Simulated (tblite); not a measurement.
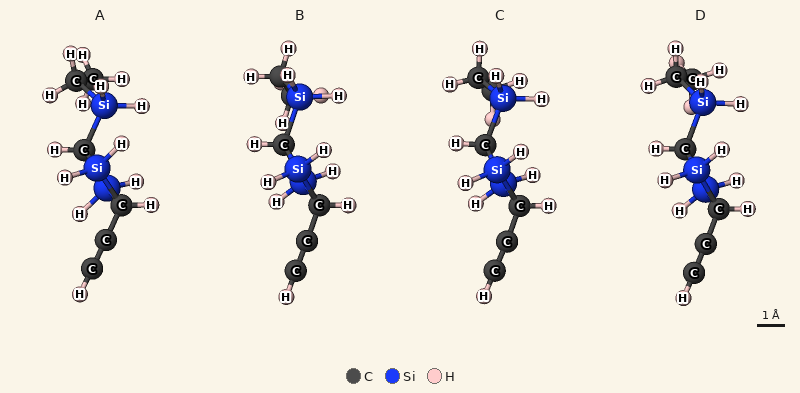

4 geometries from one relaxation of C₆H₁₄Si₃, in shuffled order. A ball-and-stick model, seen from a free direction.

Theory: GFN2-xTB geometry optimisation, gas phase in tblite. 

**Put them in the order of the run, from the start to the converged end.**

A, D, C, B. They are steps 0, 42, 86, 150, at +0.811 eV, +0.071 eV, +0.028 eV relative to the last. An H atom moves most after the best rigid fit: 1.09 Å. By element the largest moves are H 1.09 Å, C 0.61 Å, Si 0.45 Å. Among the contacts that change: C–Si 1.834 → 1.924 Å, C–Si 1.867 → 1.933 Å, C–Si 1.847 → 1.894 Å, C–H 1.090 → 1.048 Å. Among the angles between lasting bonds that change: Si–C–Si 109.2° → 117.3°, C–Si–H 107.0° → 114.1°, C–Si–H 109.5° → 114.6°. Among other motions, torsion angles change about C–Si by about 40°, C–C by about 30°, C–Si by about 20°. After 150 geometry steps the energy has fallen by 0.811 eV. The run took 3.5 s on 1 thread of Arm Neoverse N1, with other jobs on the host.
